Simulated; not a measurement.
# From contact to tunnelling in a linear Ir chain

How fast does the current decay across a gap in a linear Ir chain?

Program: an electronic-structure code. Level of theory: DFT LDA, plane waves, PAW; relaxation of a chain's period, in the first sound run; inputs show where later runs differ. Results are calculated unless marked as measured.

### 1. Starting point

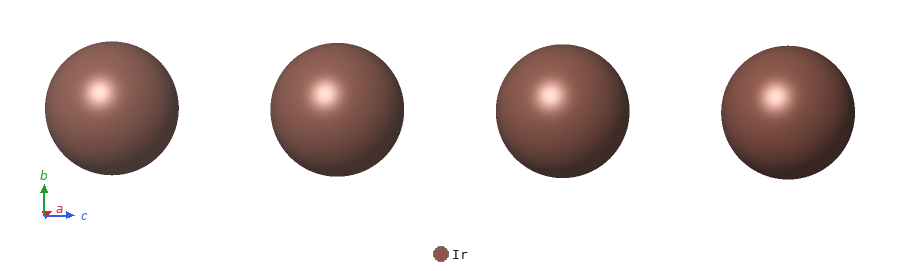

Start, viewed from the side, with the c axis across the page; iridium brown. 1×1×3 cells are drawn. Some periodic images of atoms are drawn too.

The cell holds 1 atom: 1 Ir. Cell: a = 7.500 Å, b = 7.500 Å, c = 2.623 Å, α = 90.0°, β = 90.0°, γ = 90.0°. Vacuum lies along a and b. The structure's axis is c.

### 2. The relaxed wire

Band widths follow the bond lengths, so the chain is relaxed first. The atoms and the third cell vector are free; the box across stays fixed as vacuum. Moments are seeded so that a magnetic state can form if it lies lower. A Fermi-Dirac smearing is set since the result may be a metal. The pressure printed is a third of the stress's trace over the whole box, vacuum included; only the stress along the axis is relaxed.

File input.yaml:

```yaml
crystal:
  lattice:
    - [7.5, 0.0, 0.0]
    - [0.0, 7.5, 0.0]
    - [0.0, 0.0, 2.6226]
  atoms:
    - { symbol: Ir, position: [0.5, 0.5, 0.0], spin: 1.0 }
magnetization:
  spin_polarized: true
kpoints:
  mp_grid: { grid: [1, 1, 31] }
scf:
  occupations: { method: fermi_dirac, width: 0.05 }
hamiltonian:
  xc: lda
relax:
  cell: { fix: [a, b, alpha, beta, gamma] }
  max_steps: 60
```

Started as:

```console
$ dft run input.yaml --threads 4 --pin off --max-ram 8192MiB --backend cpu --events-out ev --progress --plain --runs-dir out
```

Numbers of over 12 decimals in the logs are rounded to 6 here.

The log of the run:

```text
Engine: dft, aarch64-unknown-linux-gnu
Pseudopotentials: kind: paw
Pseudopotential: Ir, paw, valence charge 17, recommended cutoff 420 eV (normal), Ir.paw
Functional definition: SPW92
  exchange = slater_x
  correlation = pw_c
Crystal: 1 atoms, lattice volume = 147.521 Å³
Basis set: ecut = 420 eV, 2913 PW (Γ)
Bands: 13, of which v1, the nominal top of the filled ones, is band 9 counted from 1 (8 counted from 0)
Symmetry: 16 space group operations
Space group: P4/mmm (ITA 123), of the structure as read, at distance tolerance 5.3e-5 Å
Magnetic group: BNS 123.339 (UNI 999), of the structure as read, at distance tolerance 5.3e-5 Å
k-points: 16 of 31
Non-local potential: Ir, projectors of the file, l = 0: 3, l = 1: 2, l = 2: 2, l = 3: 1
PAW form: soft (Blöchl's): semilocal exchange-correlation on the pseudo side does not see the compensation charge
PAW frozen core: Ir, regenerated for the run's functional, and the local potential with it (the file was generated under x = pbe(κ = 0.804, μ = 0.219515), c = pbe(β = 0.066725))
PAW one-centre angular grid: Ir, 590 points (default); XC on 64 Gauss nodes
Initial density: superposition of atomic densities (neutral atoms: chi_scale 0, normalization atom)
Starting moments: Σ|m| = 1 μB on 1 of 1 site
Initial wavefunctions: pseudopotential atomic-orbital guess
Functional: x = slater, c = lda
iter 1 solved again at ethr=6.27e-4 eV; its pass at ethr=3.10e-3 eV (dr2=1.07e-1 eV) is discarded
SCF iter   1: F=—  HF=-11657.481515 eV  |F-HF|=—  |Δ(HF+E_count)|=         —  Δρ=1.13e-2 (↑1.13e-2 ↓5.87e-3)  dr2=1.08e-1  dr2_m=7.64e-2  M=1.141 μB ∫|m|=1.141 μB  β_m=0.30  ethr=6.27e-4  ⟨swp⟩=1.0  Hψ=2982  notcnv=0
Mixer restart at iter 1: flushing history
preconditioner: auto → LDOS  [metal: Δε(μ)=0.045 eV  Ē_g=5.817 eV  σ=0.050 eV  W_gap=0.22  n_scr=20 (ndim 8)  ℏωp=9.2 eV  f_vac=0.678  D(μ)=3.66/eV (n_scr^D=20)]
spin=Collinear: LDOS preconditioning applied to the charge; magnetization (m = ρ↑ − ρ↓) channel mixes plain (no charge-response kernel on spin).
SCF iter   2: F=—  HF=-11657.630549 eV  |F-HF|=—  |Δ(HF+E_count)|=         —  Δρ=8.55e-3 (↑8.55e-3 ↓5.72e-3)  dr2=4.15e-2  dr2_m=5.77e-2  M=1.350 μB ∫|m|=1.351 μB  β_m=0.30  ethr=6.27e-4  ⟨swp⟩=2.1  Hψ=566  notcnv=0
Mixer restart at iter 2: flushing history
SCF iter   3: F=—  HF=-11657.690451 eV  |F-HF|=—  |Δ(HF+E_count)|=   5.99e-2  Δρ=5.89e-3 (↑5.89e-3 ↓4.08e-3)  dr2=1.72e-2  dr2_m=2.79e-2  M=1.363 μB ∫|m|=1.364 μB  β_m=0.60  ethr=2.44e-4  ⟨swp⟩=2.4  Hψ=585  notcnv=0
SCF iter   4: F=—  HF=-11657.757010 eV  |F-HF|=—  |Δ(HF+E_count)|=   6.66e-2  Δρ=7.98e-4 (↑7.16e-4 ↓7.98e-4)  dr2=2.74e-4  dr2_m=6.29e-4  M=1.375 μB ∫|m|=1.376 μB  β_m=0.69  ethr=1.01e-4  ⟨swp⟩=2.4  Hψ=822  notcnv=0
SCF iter   5: F=—  HF=-11657.759380 eV  |F-HF|=—  |Δ(HF+E_count)|=   2.37e-3  Δρ=3.04e-4 (↑3.04e-4 ↓2.80e-4)  dr2=1.90e-4  dr2_m=7.79e-5  M=1.368 μB ∫|m|=1.369 μB  β_m=0.74  ethr=1.61e-6  ⟨swp⟩=2.0  Hψ=853  notcnv=0
SCF iter   6: F=—  HF=-11657.759480 eV  |F-HF|=—  |Δ(HF+E_count)|=   1.00e-4  Δρ=1.64e-4 (↑1.64e-4 ↓1.03e-4)  dr2=2.87e-5  dr2_m=2.06e-5  M=1.358 μB ∫|m|=1.360 μB  β_m=0.81  ethr=1.12e-6  ⟨swp⟩=1.6  Hψ=467  notcnv=0
SCF iter   7: F=—  HF=-11657.759484 eV  |F-HF|=—  |Δ(HF+E_count)|=   3.92e-6  Δρ=6.12e-5 (↑6.12e-5 ↓3.99e-5)  dr2=2.68e-6  dr2_m=3.13e-6  M=1.354 μB ∫|m|=1.355 μB  β_m=0.90  ethr=1.69e-7  ⟨swp⟩=1.7  Hψ=505  notcnv=0
SCF iter   8: F=—  HF=-11657.759484 eV  |F-HF|=—  |Δ(HF+E_count)|=   4.69e-7  Δρ=1.98e-5 (↑9.54e-6 ↓1.98e-5)  dr2=3.44e-7  dr2_m=1.95e-7  M=1.350 μB ∫|m|=1.352 μB  β_m=0.95  ethr=1.57e-8  ⟨swp⟩=2.3  Hψ=629  notcnv=0
SCF iter   9: F=—  HF=-11657.759485 eV  |F-HF|=—  |Δ(HF+E_count)|=   5.15e-7  Δρ=1.06e-5 (↑7.37e-6 ↓1.06e-5)  dr2=4.52e-8  dr2_m=9.65e-8  M=1.350 μB ∫|m|=1.351 μB  β_m=0.98  ethr=2.03e-9  ⟨swp⟩=2.8  Hψ=699  notcnv=0
SCF iter  10: F=—  HF=-11657.759485 eV  |F-HF|=—  |Δ(HF+E_count)|=   1.46e-7  Δρ=1.44e-6 (↑1.44e-6 ↓1.16e-6)  dr2=1.10e-9  dr2_m=2.18e-9  M=1.349 μB ∫|m|=1.350 μB  β_m=0.99  ethr=2.66e-10  ⟨swp⟩=2.0  Hψ=701  notcnv=0
SCF iter  11: F=-11657.759485 eV  HF=-11657.759485 eV  |F-HF|=6.55e-11  |Δ(HF+E_count)|=  7.51e-10  Δρ=3.67e-7 (↑7.50e-8 ↓3.67e-7)  dr2=1.18e-10  dr2_m=5.09e-11  M=1.349 μB ∫|m|=1.350 μB  ethr=6.45e-12  ⟨swp⟩=1.0  Hψ=1192  notcnv=0
SCF 1 converged in 11 iterations: F = -11657.759485 eV  dr2 = 1.18e-10
  greatest PAW one-centre occupation: 1.000 electrons in one spin orbital (limit 2), on the Ir atom at site 0 (counted from 0), in its partial waves of l = 0
relax step   1: F+E_penalty+E_count = -11657.75948496 eV  Δ(F+E_penalty+E_count) = +0.000e0 eV  max|allowed force component| = 0.000e0 eV/Å  Δτ_max = 0.0000 Å  P = -3.611 GPa  Ω = 147.521 Å³  fix = [a, b, alpha, beta, gamma]  reactions: a -0.118, b -0.118 GPa  (11 SCF iters, dr2 threshold 1.00e-7 eV, accepted)
Crystal: 1 atoms, lattice volume = 140.330 Å³
Basis set: ecut = 420 eV, 2745 PW (Γ)
Initial density: handed on by an earlier stage of this run
Starting moments: Σ|m| = 1 μB on 1 of 1 site; this step starts from the density that it was given
Initial wavefunctions: those handed on with the density
iter 1 solved again at ethr=2.22e-5 eV; its pass at ethr=3.10e-3 eV (dr2=3.78e-3 eV) is discarded
SCF iter   1: F=—  HF=-11658.229198 eV  |F-HF|=—  |Δ(HF+E_count)|=         —  Δρ=5.08e-3 (↑5.08e-3 ↓3.96e-3)  dr2=3.89e-3  dr2_m=2.38e-2  M=1.050 μB ∫|m|=1.052 μB  β_m=0.30  ethr=2.22e-5  ⟨swp⟩=1.6  Hψ=3088  notcnv=0
preconditioner: auto → LDOS  [metal: Δε(μ)=0.028 eV  Ē_g=6.294 eV  σ=0.050 eV  W_gap=0.14  n_scr=20 (ndim 8)  ℏωp=9.4 eV  f_vac=0.691  D(μ)=2.90/eV (n_scr^D=20)]
spin=Collinear: LDOS preconditioning applied to the charge; magnetization (m = ρ↑ − ρ↓) channel mixes plain (no charge-response kernel on spin).
SCF iter   2: F=—  HF=-11658.229582 eV  |F-HF|=—  |Δ(HF+E_count)|=   3.84e-4  Δρ=3.96e-3 (↑3.96e-3 ↓3.26e-3)  dr2=1.99e-3  dr2_m=1.53e-2  M=1.016 μB ∫|m|=1.019 μB  β_m=0.58  ethr=2.22e-5  ⟨swp⟩=1.0  Hψ=416  notcnv=0
SCF iter   3: F=—  HF=-11658.234171 eV  |F-HF|=—  |Δ(HF+E_count)|=   4.59e-3  Δρ=8.04e-4 (↑8.04e-4 ↓7.03e-4)  dr2=1.00e-4  dr2_m=6.84e-4  M=0.904 μB ∫|m|=0.906 μB  β_m=0.69  ethr=1.17e-5  ⟨swp⟩=2.0  Hψ=721  notcnv=0
SCF iter   4: F=—  HF=-11658.234723 eV  |F-HF|=—  |Δ(HF+E_count)|=   5.52e-4  Δρ=2.32e-4 (↑1.63e-4 ↓2.32e-4)  dr2=1.22e-5  dr2_m=4.59e-5  M=0.871 μB ∫|m|=0.874 μB  β_m=0.82  ethr=5.88e-7  ⟨swp⟩=2.0  Hψ=697  notcnv=0
[...]
SCF iter   4: F=—  HF=-11658.627789 eV  |F-HF|=—  |Δ(HF+E_count)|=   2.75e-5  Δρ=7.48e-5 (↑7.48e-5 ↓5.43e-5)  dr2=4.84e-6  dr2_m=3.61e-6  M=0.662 μB ∫|m|=0.664 μB  β_m=0.76  ethr=2.15e-7  ⟨swp⟩=2.4  Hψ=699  notcnv=0
SCF iter   5: F=—  HF=-11658.627788 eV  |F-HF|=—  |Δ(HF+E_count)|=   8.83e-7  Δρ=1.72e-5 (↑1.29e-5 ↓1.72e-5)  dr2=2.36e-7  dr2_m=1.89e-7  M=0.662 μB ∫|m|=0.664 μB  β_m=0.73  ethr=2.85e-8  ⟨swp⟩=2.3  Hψ=660  notcnv=0
SCF iter   6: F=—  HF=-11658.627788 eV  |F-HF|=—  |Δ(HF+E_count)|=   2.78e-7  Δρ=6.22e-6 (↑4.36e-6 ↓6.22e-6)  dr2=2.71e-8  dr2_m=2.41e-8  M=0.662 μB ∫|m|=0.664 μB  β_m=0.86  ethr=1.39e-9  ⟨swp⟩=2.4  Hψ=688  notcnv=0
iter 7 did not close the SCF: its close was put off for a magnetic moment that had not settled (scf_convergence_deferred on its scf_iter line)
SCF iter   7: F=-11658.627788 eV  HF=-11658.627788 eV  |F-HF|=7.71e-10  |Δ(HF+E_count)|=   4.97e-8  Δρ=1.42e-6 (↑1.35e-6 ↓1.42e-6)  dr2=1.91e-9  dr2_m=1.36e-9  M=0.661 μB ∫|m|=0.663 μB  β_m=0.92  ethr=1.59e-10  ⟨swp⟩=2.0  Hψ=1376  notcnv=0
SCF iter   8: F=-11658.627788 eV  HF=-11658.627788 eV  |F-HF|=1.69e-10  |Δ(HF+E_count)|=   1.32e-9  Δρ=5.27e-7 (↑2.76e-7 ↓5.27e-7)  dr2=2.89e-10  dr2_m=1.13e-10  M=0.661 μB ∫|m|=0.663 μB  ethr=1.12e-11  ⟨swp⟩=1.0  Hψ=1219  notcnv=0
SCF 3 converged in 8 iterations: F = -11658.627788 eV  dr2 = 2.89e-10
relax step   3: F+E_penalty+E_count = -11658.62778846 eV  Δ(F+E_penalty+E_count) = -3.930e-1 eV  max|allowed force component| = 0.000e0 eV/Å  Δτ_max = 0.0000 Å  P = -2.372 GPa  Ω = 133.138 Å³  energy of the carried Pulay correction = +4.220e-4 eV  fix = [a, b, alpha, beta, gamma]  reactions: a -0.120, b -0.120 GPa  (8 SCF iters, dr2 threshold 1.00e-7 eV, accepted)
[...]
relax step   4: F+E_penalty+E_count = -11658.79327108 eV  Δ(F+E_penalty+E_count) = -1.655e-1 eV  max|allowed force component| = 0.000e0 eV/Å  Δτ_max = 0.0000 Å  P = +0.029 GPa  Ω = 125.946 Å³  energy of the carried Pulay correction = +6.413e-4 eV  fix = [a, b, alpha, beta, gamma]  reactions: a -0.119, b -0.119 GPa  (8 SCF iters, dr2 threshold 1.00e-7 eV, accepted)
[...]
relax step   5: F+E_penalty+E_count = -11658.79350608 eV  Δ(F+E_penalty+E_count) = -2.350e-4 eV  max|allowed force component| = 0.000e0 eV/Å  Δτ_max = 0.0000 Å  P = -0.084 GPa  Ω = 126.197 Å³  energy of the carried Pulay correction = +6.336e-4 eV  fix = [a, b, alpha, beta, gamma]  reactions: a -0.119, b -0.119 GPa  (7 SCF iters, dr2 threshold 1.00e-7 eV, accepted)
Initial wavefunctions: pseudopotential atomic-orbital guess (no wavefunctions were taken with the density)
iter 1 solved again at ethr=1.50e-7 eV; its pass at ethr=3.10e-3 eV (dr2=2.55e-5 eV) is discarded
SCF iter   1: F=—  HF=-11658.792472 eV  |F-HF|=—  |Δ(HF+E_count)|=         —  Δρ=9.55e-5 (↑9.55e-5 ↓9.48e-5)  dr2=7.47e-6  dr2_m=7.71e-8  M=0.582 μB ∫|m|=0.583 μB  β_m=0.65  ethr=1.50e-7  ⟨swp⟩=3.6  Hψ=3672  notcnv=0
preconditioner: auto → LDOS  [metal: Δε(μ)=0.033 eV  Ē_g=7.394 eV  σ=0.050 eV  W_gap=0.16  n_scr=8 (ndim 8)  ℏωp=9.9 eV  f_vac=0.698  D(μ)=2.17/eV (n_scr^D=12)]
spin=Collinear: LDOS preconditioning applied to the charge; magnetization (m = ρ↑ − ρ↓) channel mixes plain (no charge-response kernel on spin).
SCF iter   2: F=—  HF=-11658.792470 eV  |F-HF|=—  |Δ(HF+E_count)|=   2.33e-6  Δρ=3.06e-5 (↑3.06e-5 ↓3.01e-5)  dr2=6.56e-7  dr2_m=1.18e-7  M=0.582 μB ∫|m|=0.583 μB  β_m=0.55  ethr=4.40e-8  ⟨swp⟩=2.1  Hψ=658  notcnv=0
SCF iter   3: F=—  HF=-11658.792470 eV  |F-HF|=—  |Δ(HF+E_count)|=   3.27e-7  Δρ=1.06e-5 (↑1.06e-5 ↓1.05e-5)  dr2=9.38e-8  dr2_m=5.54e-8  M=0.582 μB ∫|m|=0.583 μB  β_m=0.71  ethr=3.86e-9  ⟨swp⟩=1.6  Hψ=530  notcnv=0
SCF iter   4: F=—  HF=-11658.792471 eV  |F-HF|=—  |Δ(HF+E_count)|=   8.05e-8  Δρ=3.07e-6 (↑3.07e-6 ↓2.76e-6)  dr2=8.85e-9  dr2_m=8.33e-9  M=0.583 μB ∫|m|=0.583 μB  β_m=0.85  ethr=5.52e-10  ⟨swp⟩=2.0  Hψ=562  notcnv=0
SCF iter   5: F=—  HF=-11658.792471 eV  |F-HF|=—  |Δ(HF+E_count)|=   1.26e-9  Δρ=1.95e-7 (↑1.95e-7 ↓1.93e-7)  dr2=1.40e-10  dr2_m=6.45e-12  M=0.583 μB ∫|m|=0.583 μB  β_m=0.85  ethr=5.21e-11  ⟨swp⟩=2.0  Hψ=571  notcnv=0
SCF iter   6: F=—  HF=-11658.792471 eV  |F-HF|=—  |Δ(HF+E_count)|=  4.55e-11  Δρ=1.70e-7 (↑1.70e-7 ↓1.61e-7)  dr2=3.17e-11  dr2_m=2.22e-11  M=0.583 μB ∫|m|=0.583 μB  β_m=0.79  ethr=1.00e-12  ⟨swp⟩=2.5  Hψ=678  notcnv=0
SCF iter   7: F=—  HF=-11658.792471 eV  |F-HF|=—  |Δ(HF+E_count)|=  5.46e-12  Δρ=8.18e-8 (↑7.26e-8 ↓8.18e-8)  dr2=5.35e-12  dr2_m=4.30e-12  M=0.583 μB ∫|m|=0.583 μB  β_m=0.90  ethr=1.00e-12  ⟨swp⟩=1.0  Hψ=416  notcnv=0
SCF iter   8: F=-11658.792471 eV  HF=-11658.792471 eV  |F-HF|=1.82e-12  |Δ(HF+E_count)|=  1.64e-11  Δρ=3.40e-8 (↑1.50e-8 ↓3.40e-8)  dr2=8.32e-13  dr2_m=4.36e-13  M=0.583 μB ∫|m|=0.583 μB  ethr=1.00e-12  ⟨swp⟩=3.9  Hψ=1594  notcnv=0
SCF 6 converged in 8 iterations: F = -11658.792471 eV  dr2 = 8.32e-13
relax step   6: F+E_penalty+E_count = -11658.79247058 eV  Δ(F+E_penalty+E_count) = +1.036e-3 eV  max|allowed force component| = 0.000e0 eV/Å  Δτ_max = 0.0000 Å  P = -0.083 GPa  Ω = 126.197 Å³  fix = [a, b, alpha, beta, gamma]  reactions: a -0.117, b -0.117 GPa  stress off target by 1.41e-2 GPa on what of the cell is left free  SCF on the basis re-selected at this cell (its energy is not comparable with the rows above)  (8 SCF iters)
basis re-selected at this cell: Δ(F+E_penalty+E_count) = +1.036e-3 eV, ΔP = +0.001 GPa vs the last step (what re-selecting the basis moved, of the pressure what is left beyond the Pulay correction that the steps carried, after the strain that the cell walked since its last selection, with what the two solves' SCF thresholds leave and, on support functions, any second-order correction that the steps lacked; it is no measure of the basis error at this ecutwfc). The dense FFT grid was sized anew with the basis: this SCF ran on 54×54×15 points, the steps before it on 54×54×18, so part of this shift can come from that change (see relax.cell in the input reference). [rest of the remark cut]
SCF converged after 8 iterations
Magnetization: 0.5826 μB (8.7913 up, 8.2087 down)
Absolute magnetization: 0.5835 μB (∫|ρ↑−ρ↓|, with the PAW one-centre terms)
Spin contamination: 0.0012 ħ² per cell (⟨S²⟩ above its minimum at these occupations)
Per-site moments (μB) at R_I (Å): [(0.404661, 0.925444)]
Free energy (F): -11658.792471 eV
Harris-Foulkes:  -11658.792471 eV  (|F-HF|=1.82e-12)
Internal energy: -11658.774255 eV  (E = F + TS)
E sigma→0 (E₀):  -11658.783363 eV
Entropy (-TS):   -0.018216 eV (-18.216 meV/atom)
Fermi energy:    -2.576311 eV
--- Per-component energies (eV) ---
  E_band       = -538.339069
  E_kinetic    = 620.383106
  E_local      = -4771.422590  (includes V_loc(G=0)·N_el)
  E_nonlocal   = 84.198605
  E_hartree    = 2031.035127
  E_xc         = -261.423115
  E_vxc        = -293.359608  (∫ρ·V_xc dr)
  E_paw        = -8954.620248  (= ΣΔE_a)
  E_vpaw       = -240.208853  (= ΣTr[D̂ρ^β])
  E_aug_tail   = 0.000051  (compensation charges beyond the density's cutoff)
  E_ewald      = -407.336793
  E_core_change = 0.411602  (= ΣΔE_core)
  E_smearing   = -0.018216  (= −TS)
  E_closure    = -0.000000  (closes the sum)
  Σ components = -11658.792471   (vs F -11658.792471, Δ=0.00e0)
--- Forces (eV/Å), atoms counted from 1 ---
  atom   1  Ir     0.00000000     0.00000000     0.00000000
  max |Σ_I F_I| component: 2.02e-28 eV/Å
--- Stress (GPa, compression-positive) ---
       -0.116913       0.000000       0.000000
        0.000000      -0.116913       0.000000
        0.000000       0.000000      -0.014054
  P = ⅓ Tr σ = -0.0826 GPa (-0.826 kbar)
--- Relaxed structure (5 steps of the walk, 5 accepted, 1 SCFs on fresh bases) ---
  F+E_penalty+E_count = -11658.79247058 eV   max|allowed force component| = 0.000e0 eV/Å   (the final SCF, on the basis selected at the relaxed cell)
  cell:  # Å, volume = 126.1969 Å³
    - [7.5, 0.0, 0.0]
    - [0.0, 7.5, 0.0]
    - [0.0, 0.0, 2.243501]
  atoms:
    - { symbol: Ir, position: [0.5, 0.5, 0.0] }
```

Wall time 6.6 s (4 threads of Arm Neoverse V2, shared host); peak memory 0.37 GiB.

The steps of the relaxation:

```csv
step,energy less that of the first step (eV),largest force component (eV/Å),pressure (GPa),volume (Å³)
1,0.0000,0.0000,-3.61,147.52
2,-0.4753,0.0000,-3.45,140.33
3,-0.8683,0.0000,-2.37,133.14
4,-1.0338,0.0000,0.03,125.95
5,-1.0340,0.0000,-0.08,126.20
6*,-1.0330,0.0000,-0.08,126.20
```

Relaxation steps marked * repeat the geometry before them on a plane-wave basis chosen anew for their cell, so energy and pressure can jump there.

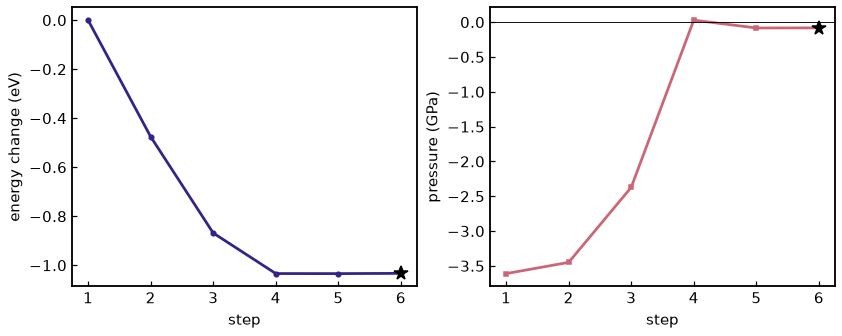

Energy and pressure along the relaxation. Stars mark steps on a basis chosen anew.

```csv
cell as run,before,after,change
c (Å),2.623,2.244,-14.5 %
```

The relaxed structure:

```
Ir
1.0
     7.50000    0.00000    0.00000
     0.00000    7.50000    0.00000
     0.00000    0.00000    2.24350
Ir
1
Cartesian
  3.7500 3.7500 0.0000
```

This step gave:

```
energy at zero smearing    : -11658.7834 eV
total moment               : 0.5826 μB
absolute moment            : 0.5835 μB
cell length along the wire : 2.244 Å
```

Site moment by atom:

```csv
atom,site moment (μB)
Ir1,0.405
```

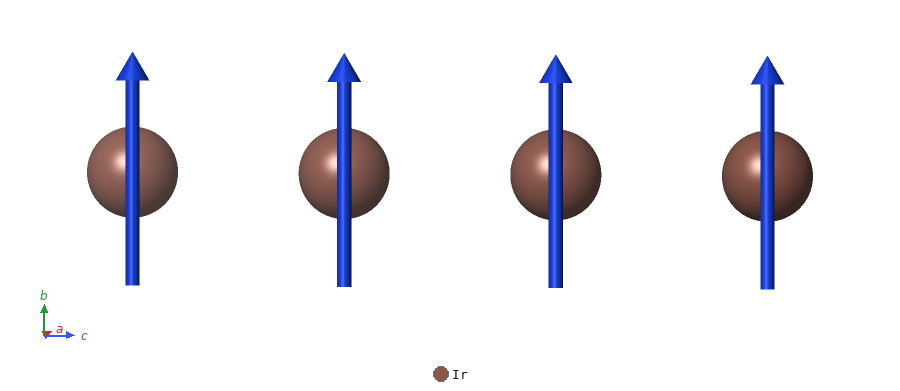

Site moment as arrows, the longest 0.405 μB. Up and down stand for the sign. Arrows give size and sign along the axis of quantisation, drawn up and down the page. 1×1×3 cells are drawn. Some periodic images of atoms are drawn too.

The cell's length comes to 2.244 Å with an absolute moment of 0.58 μB a cell. That is -14 % against the start, more than a small adjustment.

(Continued in part 2 of 4.)

[Logs are printed without paths, hosts, clocks, repeated set-up lines and the standing remarks that a program may print on its own settings, such as how far it seeks lower states.]

[Hosts, paths, dates, database ids (printed as entryN), source tags and the programs' standing remarks are cut or masked in the printed files.]
